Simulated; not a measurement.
# Bridging oxygens in 54P₂O₅–23K₂O–23MgO (mol %) glass

A 54P₂O₅–23K₂O–23MgO (mol %) glass at 2.49 g/cm³. The cell comes from a melt at 4000 K, run with the pair potential of Pedone and co-workers (2006) and cooled to 300 K at 6 K/ps, and the energy was minimised.

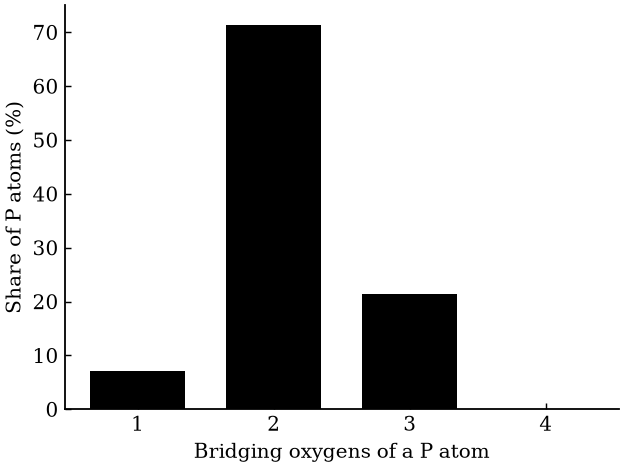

All 14 P atoms have four oxygen neighbours. Bonds to K and Mg aren't counted here. An oxygen bridges where it is bound to two or more P atoms: 15 of the 41 oxygens do, 26 hang on one such atom. On average a P atom has 2.14 bridging oxygens. Neighbouring units (each a P atom with its oxygens) share one corner each, never an edge.

Values given without a source come from calculations.

The run (SCF, PBE, K6Mg3P14O41, 64 atoms, k-mesh 1×1×1, cutoff 420 eV) took 13 s on 4 threads of AMD EPYC 7R13 (Zen 3), shared host.
